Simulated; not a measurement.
# BaTiO3 (P4mm): modes against biaxial strain in the (001) plane, that of a and b, part 3 of 4

Wanted: the shifts of the zone-centre modes of BaTiO3 (P4mm) with strain.

DFT LDA, scalar-relativistic, plane waves, PAW; PAW set soft_1.

So far, highest optical mode at the zone centre (no LO-TO term) (cm⁻¹): step 5 (modes at rest) 509.

The database entry behind the starting cell differs from later determinations by our own check (c/a about 0.6 % short), so it need not match the best structure at ambient conditions.

### Step 7. Modes of this member: biaxial strain of +4 % in the (001) plane, that of a and b

The zone-centre modes follow for biaxial strain of +4 % in the (001) plane, that of a and b, with the response to a field.

The input, input.yaml:

```yaml
crystal:
  lattice:
    - [4.0840495757, 0.0, 0.0]
    - [0.0, 4.0840495757, 0.0]
    - [0.0, 0.0, 3.8448140466]
  atoms:
    - { symbol: O, position: [0.5, 0.5, 0.0086006318] }
    - { symbol: O, position: [0.5, 0.0, 0.5086001584] }
    - { symbol: O, position: [0.0, 0.5, 0.5086001584] }
    - { symbol: Ti, position: [0.5, 0.5, 0.5086002829] }
    - { symbol: Ba, position: [0.0, 0.0, 0.0085987685] }
kpoints:
  mp_grid: { grid: [8, 8, 8] }
hamiltonian:
  xc: lda
  pseudopotentials: { kind: paw, paw: { folder: soft_1 }, xc_functional: pbe }
scf:
  occupations: { method: fixed }
output:
  eigenvalues: true
phonons:
  method: dfpt
  dielectric: true
  rigid_motions: translations
```

Run with:

```console
dft run input.yaml --threads 8 --pin off --max-ram 20480MiB --backend cpu --events-out ev --progress --plain --runs-dir out
```

Numbers of over 12 decimals in the logs are rounded to 6 here.

The program printed:

```text
Warning: the atoms were moved onto the symmetric positions of the space group found under crystal.symmetry.tolerance 1.0e-5 (fractional; no operation is sought that the atoms, as they stand in a round, miss by more than twice it, and no atom is moved by as much as it), and the run uses the moved positions. Before a round's move an operation carried an atom to 9.47e-6 Å from where it should land, the largest such dist [...]
Warning: crystal.symmetry: narrowed to the stabiliser of the run's FFT grids — unitary ops 16 → 8. A phonons.method: dfpt run fills in the rows of the dynamical matrix that it does not solve by its symmetry operations, which is exact only for operations that map its FFT grids onto themselves: filled in by any other, the frequencies could depend on the order in which like atoms are typed, or, by more than the grids' own error, on where the crystal sits among the grids' points. Excluded: 8 operations. The run can therefore solve more perturbations, solve them on more k-points, or both, and cost more. [rest of the remark cut]
[...]
Crystal: 5 atoms, lattice volume = 64.129 Å³
Basis set: ecut = 420 eV, 1277 PW (Γ), exchange–correlation on 60×60×54 points (8 copies of the dense FFT grid, shifted against one another)
Bands: 25, of which v1, the nominal top of the filled ones, is band 20 counted from 1 (19 counted from 0)
Symmetry: 16 space group operations
k-points: 260 of 512 (irreducible under 1 space group operation, time reversal used)
[...]
SCF iter   1: F=—  HF=-9905.026319 eV  |F-HF|=—  |Δ(HF+E_count)|=         —  Δρ=5.74e-2  dr2=2.24e0  ethr=3.10e-3  ⟨swp⟩=4.7  Hψ=25193  notcnv=0  defer=539
[...]
SCF iter  12: F=-9904.445658 eV  HF=-9904.445658 eV  |F-HF|=3.64e-12  |Δ(HF+E_count)|=  1.64e-11  Δρ=6.91e-8  dr2=2.91e-12  ethr=1.00e-12  ⟨swp⟩=10.9  Hψ=37898  notcnv=0
SCF 1 converged in 12 iterations: F = -9904.445658 eV  dr2 = 2.91e-12
[...]
DFPT response loops at Γ: preconditioner auto → Resta (q_TF=auto, 2.522 Å⁻¹)  ε∞=6.1 (no band partly filled); β = 1.00, the filter's whole step (`scf.mixing.beta` (0.50) is not read by the response loops at its default; to damp them type it under 1.00, their step now; it binds the ground state too); Broyden in place of MSR1
[...]
Bands: 21, of which v1, the nominal top of the filled ones, is band 20 counted from 1 (19 counted from 0)
k-points: 40 of 512 (irreducible under 8 space group operations, time reversal used)
[...]
Eigensolver: Dense (40 Hₖ)
SCF iter   1: F=—  HF=-9904.442130 eV  |F-HF|=—  |Δ(HF+E_count)|=         —  Δρ=4.77e-4  dr2=2.66e-5  ethr=1.00e-1
[...]
SCF iter   4: F=-9904.442121 eV  HF=-9904.442121 eV  |F-HF|=5.73e-8  |Δ(HF+E_count)|=   6.16e-7  Δρ=1.67e-5  dr2=9.83e-8  ethr=6.87e-9
SCF 1 converged in 4 iterations: F = -9904.442121 eV  dr2 = 9.83e-8
[...]
SCF converged after 12 iterations
Free energy (F): -9904.445658 eV
[...]
Internal energy: -9904.445658 eV  (E = F + TS)
E sigma→0 (E₀):  -9904.445658 eV
Fermi energy:    9.956397 eV
[...]
--- Band table (eV; the first three rows and the last of 260) ---
  k-point 0: bands = [... 16 lower, 8.9143, 9.7703, 9.7703, 9.8408, 11.5488, 11.6597, 11.6597, 13.6895, ... 1 higher]
  k-point 1: bands = [... 16 lower, 8.7501, 9.4490, 9.6430, 9.6430, 11.5744, 12.0525, 12.0525, 13.6907, ... 1 higher]
  k-point 2: bands = [... 16 lower, 8.3958, 8.7642, 9.4151, 9.4151, 11.6380, 12.8267, 12.8267, 13.6936, ... 1 higher]
  k-point 259: bands = [... 16 lower, 7.9094, 9.7890, 9.9564, 9.9564, 13.9071, 14.2251, 14.2251, 16.4618, ... 1 higher]
[...]
ASR residual: 6.619e-5 → 0.000e0 eV/Å²; symmetrization residual: 3.374e-5 eV/Å²
  The last average, over the group as it would stand without the narrowing to the FFT grids, took up to 3.553e-15 eV/Å² of the zone centre's force constants
  ASR residual per site (eV/Å²): 5.73e-5 6.62e-5 6.62e-5 3.05e-5 1.36e-5
[...]
ε∞ (high-frequency dielectric tensor):
        6.708989     0.000000     0.000000
        0.000000     6.708989     0.000000
        0.000000     0.000000     6.975765
[...]
Born effective charges Z* (e; rows j = field, columns β = displacement):
    site 0:
        -2.02623   -0.00000    0.00000
        -0.00000   -2.02623    0.00000
         0.00000    0.00000   -6.45073
    site 1:
        -2.22615   -0.00000    0.00000
        -0.00000   -5.54524    0.00000
         0.00000    0.00000   -2.17160
    site 2:
        -5.54524   -0.00000    0.00000
        -0.00000   -2.22615    0.00000
         0.00000    0.00000   -2.17160
    site 3:
         7.05962    0.00000    0.00000
         0.00000    7.05962    0.00000
         0.00000    0.00000    8.03026
    site 4:
         2.73800    0.00000    0.00000
         0.00000    2.73800    0.00000
         0.00000    0.00000    2.76367
  Z* charge neutrality: 3.655e-3 e pre-enforcement
[...]
optical modes at Γ without the LO–TO term, one row a degenerate level:
      ω (cm⁻¹)  modes    IR ((D/Å)²/amu)
       -313.22      2           157.9501
         98.13      1            96.0205
        156.50      2             4.0161
        159.90      1             0.3061
        262.67      2             3.1530
        293.72      1             0.0000
        435.99      2             0.2576
        481.40      1             9.6423
  optical modes at Γ + LO–TO along q̂ = [1.0000, 0.0000, 0.0000]:
      ω (cm⁻¹)  modes    IR ((D/Å)²/amu)
       -313.22      1            78.9750
         98.13      1            96.0205
        140.97      1             0.4049
        156.50      1             2.0081
        159.90      1             0.3061
        253.53      1             0.5421
        262.67      1             1.5765
        293.72      1             0.0000
        434.50      1             0.5275
        435.99      1             0.1288
        481.40      1             9.6423
        567.84      1            81.2139
  optical modes at Γ + LO–TO along q̂ = [0.0000, 1.0000, 0.0000]:
      ω (cm⁻¹)  modes    IR ((D/Å)²/amu)
       -313.22      1            78.9750
         98.13      1            96.0205
[...]
434.50      1             0.5275
        435.99      1             0.1288
        481.40      1             9.6423
        567.84      1            81.2139
  optical modes at Γ + LO–TO along q̂ = [0.0000, 0.0000, 1.0000]:
      ω (cm⁻¹)  modes    IR ((D/Å)²/amu)
       -313.22      2           157.9501
        156.50      2             4.0161
        159.74      1             0.0004
        262.67      2             3.1530
        293.72      1             0.0000
        435.99      2             0.2576
        446.53      1             3.7005
        739.77      1           102.2681
```

Run time: 77 s. Hardware: 8 threads of Arm Neoverse V2, shared host; peak memory 2 GiB; 9.1 min of CPU time.

This step gave:

| Item | Value |
| --- | --- |
| sum-rule residual before enforcement | 6.62e-5 eV/Å² |
| miss of the charge sum rule | 0.003655 e |
| estimated error of the dielectric tensor | 0.02178 |
| estimated error of the Born charges | 0.03905 e |
| point group | 4/mmm |
| highest optical mode at the zone centre (no LO-TO term) | 481.4 cm⁻¹ |
| lowest optical zone-centre mode | -313.2 cm⁻¹ |
| mean high-frequency dielectric constant | 6.798 |
| largest Born charge (third of the trace) | 7.383 e |
| top of the zone-centre spectrum with the field | 739.8 cm⁻¹ |

Without the LO-TO term. Patterns of degenerate modes are one choice out of their space. Modes at Γ, with each element's share of the kinetic energy (negative means imaginary):

```csv
mode,frequency (cm⁻¹),symmetry,O %,Ti %,Ba %
1,-313.2,Eu,58,42,0
2,-313.2,Eu,58,42,0
3,0.0,acoustic,21,21,59
4,0.0,acoustic,21,21,59
5,0.0,acoustic,21,21,59
6,98.1,A2u,59,40,1
7,156.5,Eu,30,30,41
8,156.5,Eu,30,30,41
9,159.9,A2u,21,38,41
10,262.7,Eu,100,0,0
11,262.7,Eu,100,0,0
12,293.7,B2u,100,0,0
13,436.0,Eu,92,8,0
14,436.0,Eu,92,8,0
15,481.4,A2u,99,1,0
```

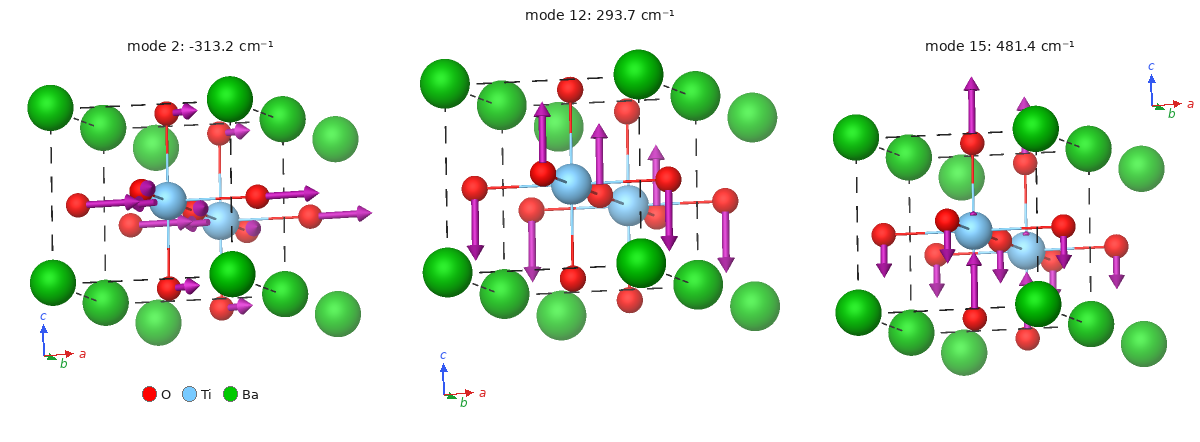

Displacement patterns of modes 2, 12 and 15 at Γ; arrows are exaggerated. 1×2×1 cells are drawn. Some periodic images of atoms are drawn too.

Transverse modes; imaginary modes are left out. Infrared lines, with heights relative to the strongest:

```csv
position (cm⁻¹),label,relative intensity
98,A2u,100
156,Eu,4.2
160,A2u,0.3
263,Eu,3.3
294,B2u,0.0
436,Eu,0.3
481,A2u,10
```

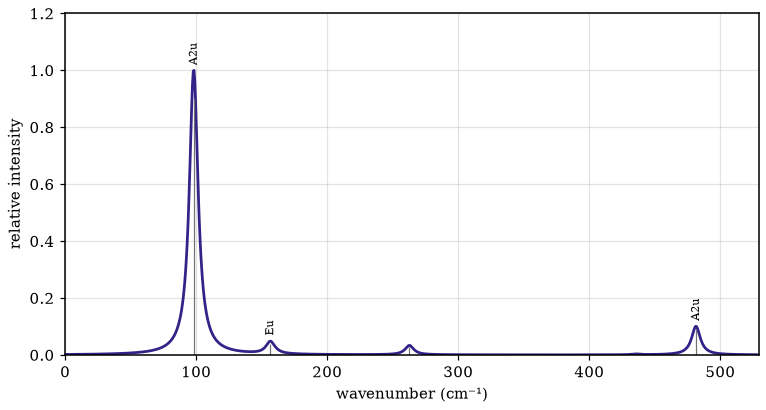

The infrared spectrum, broadened with Lorentzians of width 8 cm⁻¹; bars mark the lines.

Without the LO-TO term the lowest optical mode is imaginary, 313.2i cm⁻¹, so the energy falls along it, and the highest lies at 481.4 cm⁻¹.

For the highest optical mode at the zone centre (no LO-TO term), step 5 gave 509 cm⁻¹; this run, with strain 4 %, gives 481 cm⁻¹ (-5 %).

### Step 8. Relaxation of a member: biaxial strain of -4 % in the (001) plane, that of a and b

The cell takes a biaxial strain of -4 % in the (001) plane, that of a and b. The strained lengths are held, while the rest of the cell and the atoms relax.

input.yaml, the sections that differ from step 7:

```yaml
crystal:
  lattice:
    - [3.7698919158, 0.0, 0.0]
    - [0.0, 3.7698919158, 0.0]
    - [0.0, 0.0, 4.1621485154]
  atoms:
    - { symbol: O, position: [0.5, 0.5, 0.0359838543] }
    - { symbol: O, position: [0.5, 0.0, 0.5225887177] }
    - { symbol: O, position: [0.0, 0.5, 0.5225887177] }
    - { symbol: Ti, position: [0.5, 0.5, 0.472091025] }
    - { symbol: Ba, position: [0.0, 0.0, -0.0102523148] }
output:
  forces: true
  stress: true
  eigenvalues: true
relax:
  adjacent_minimum: "off"
  f_tol: 0.001
  max_steps: 60
  cell: { stress_tol: 0.01, fix: [a, b, gamma] }
# kpoints, hamiltonian, scf: as in step 7
# phonons: removed
```

The program printed:

```text
[...]
Crystal: 5 atoms, lattice volume = 59.153 Å³
Basis set: ecut = 420 eV, 1165 PW (Γ)
Bands: 25, of which v1, the nominal top of the filled ones, is band 20 counted from 1 (19 counted from 0)
Symmetry: 8 space group operations
[...]
k-points: 75 of 512 (time reversal used)
[...]
cell:  # Å, volume = 60.7401 Å³
    - [3.7698919158, 0, 1.965425604626698e-17]
    - [0, 3.7698919158, 0]
    - [2.169927797701918e-17, 0, 4.273834]
  atoms:
    - { symbol: O, position: [0.500000, 0.500000, 0.043665] }
    - { symbol: O, position: [0.500000, 0, 0.526717] }
    - { symbol: O, position: [8.855954454106027e-19, 0.500000, 0.526717] }
    - { symbol: Ti, position: [0.500000, 0.500000, 0.464601] }
    - { symbol: Ba, position: [-1.8121705965859865e-18, 0, -0.018700] }
[key lines of the parts left out:]
SCF converged after 5 iterations
Free energy (F): -9904.426014 eV
Fermi energy:    11.085543 eV
P = ⅓ Tr σ = 8.5165 GPa (85.165 kbar)
```

Elapsed: 25 s, on 8 threads; peak memory 0.55 GiB.

Step by step:

```csv
step,energy less that of the first step (eV),largest force component (eV/Å),pressure (GPa),volume (Å³)
1,0.0000,0.0776,11.87,59.15
2,-0.0036,0.1366,10.46,59.64
3,-0.0046,0.2520,9.38,60.09
4,-0.0053,0.1663,8.58,60.44
5,-0.0058,0.0395,8.48,60.63
6,-0.0063,0.0246,8.85,60.50
7,-0.0062,0.0014,8.74,60.55
8,-0.0062,0.0001,8.73,60.56
9*,-0.0119,0.0033,8.86,60.56
10,-0.0116,0.0027,8.58,60.70
11,-0.0115,0.0006,8.53,60.73
12*,-0.0121,0.0008,8.54,60.73
13,-0.0121,0.0007,8.52,60.74
14*,-0.0121,0.0007,8.52,60.74
```

Relaxation steps marked * repeat the geometry before them on a plane-wave basis chosen anew for their cell, so energy and pressure can jump there.

Forces are held to the 8 operations that the run works with; a distortion that breaks them can't arise in this run.

```csv
"conventional cell, symmetrised",before,after,change
a (Å),3.770,3.770,-0.0 %
b (Å),3.770,3.770,-0.0 %
c (Å),4.162,4.274,+2.7 %
volume (Å³/atom),11.83,12.15,+2.7 %
```

The atoms that moved most (Å, as changes of fractional coordinates times the final cell):

```csv
atom,dx,dy,dz,length
Ba5,0.000,0.000,-0.036,0.036
O1,0.000,0.000,0.033,0.033
Ti4,0.000,0.000,-0.032,0.032
O2,0.000,0.000,0.018,0.018
O3,0.000,0.000,0.018,0.018
```

The relaxed structure:

```xyz
5
Lattice="3.7699 0.0000 0.0000 0.0000 3.7699 0.0000 0.0000 0.0000 4.2738" Properties=species:S:1:pos:R:3 pbc="T T T"
O     1.8849    1.8849    0.1866
O     1.8849    0.0000    2.2511
O     0.0000    1.8849    2.2511
Ti    1.8849    1.8849    1.9856
Ba    0.0000    0.0000   -0.0799
```

This step gave:

```
pressure          : 8.516 GPa
gap on the k-mesh : 1.935 eV
volume per atom   : 12.15 Å³
```

The largest force component left is 0.69 meV/Å.

### Step 9. Zone-centre modes of the member: biaxial strain of -4 % in the (001) plane, that of a and b

The zone-centre modes follow for biaxial strain of -4 % in the (001) plane, that of a and b, with the response to a field.

input.yaml, the sections that differ from step 8:

```yaml
crystal:
  lattice:
    - [3.7698919158, 0.0, 0.0]
    - [0.0, 3.7698919158, 0.0]
    - [0.0, 0.0, 4.2738340699]
  atoms:
    - { symbol: O, position: [0.5, 0.5, 0.0436651315] }
    - { symbol: O, position: [0.5, 0.0, 0.526717276] }
    - { symbol: O, position: [0.0, 0.5, 0.526717276] }
    - { symbol: Ti, position: [0.5, 0.5, 0.4646007911] }
    - { symbol: Ba, position: [0.0, 0.0, -0.0187004747] }
output:
  eigenvalues: true
phonons:
  method: dfpt
  dielectric: true
  rigid_motions: translations
# kpoints, hamiltonian, scf: as in step 8
# relax: removed
```

The program printed:

```text
[...]
Crystal: 5 atoms, lattice volume = 60.740 Å³
Basis set: ecut = 420 eV, 1191 PW (Γ), exchange–correlation on 54×54×60 points (8 copies of the dense FFT grid, shifted against one another)
Bands: 25, of which v1, the nominal top of the filled ones, is band 20 counted from 1 (19 counted from 0)
Symmetry: 8 space group operations
k-points: 260 of 512 (irreducible under 1 space group operation, time reversal used)
[...]
ω (cm⁻¹)  modes    IR ((D/Å)²/amu)
[...]
optical modes at Γ + LO–TO along q̂ = [0.0000, 1.0000, 0.0000]:
      ω (cm⁻¹)  modes    IR ((D/Å)²/amu)
[...]
optical modes at Γ + LO–TO along q̂ = [0.0000, 0.0000, 1.0000]:
      ω (cm⁻¹)  modes    IR ((D/Å)²/amu)
[...]
337.13      2            23.7944
        466.55      1             4.9905
        565.20      2            50.9020
        755.92      1            34.7750
[key lines of the parts left out:]
SCF converged after 12 iterations
Free energy (F): -9904.426015 eV
Fermi energy:    11.085543 eV
```

Wall time 78 s (8 threads); peak memory 1.9 GiB.

Numbers from this step:

| Quantity | Value |
| --- | --- |
| sum-rule residual before enforcement | 6.65e-5 eV/Å² |
| miss of the charge sum rule | 0.001240 e |
| estimated error of the dielectric tensor | 0.01765 |
| estimated error of the Born charges | 0.02759 e |
| point group | 4mm |
| highest optical mode at the zone centre (no LO-TO term) | 615.1 cm⁻¹ |
| lowest optical zone-centre mode | 171.6 cm⁻¹ |
| mean high-frequency dielectric constant | 5.789 |
| largest Born charge (third of the trace) | 6.069 e |
| mean static dielectric constant | 34.49 |
| top of the zone-centre spectrum with the field | 801.9 cm⁻¹ |

(Continued in part 4 of 4.)

[Logs are printed without paths, hosts, clocks, repeated set-up lines and the standing remarks that a program may print on its own settings, such as how far it seeks lower states.]

[Hosts, paths, dates, database ids (printed as entryN), source tags and the programs' standing remarks are cut or masked in the printed files.]
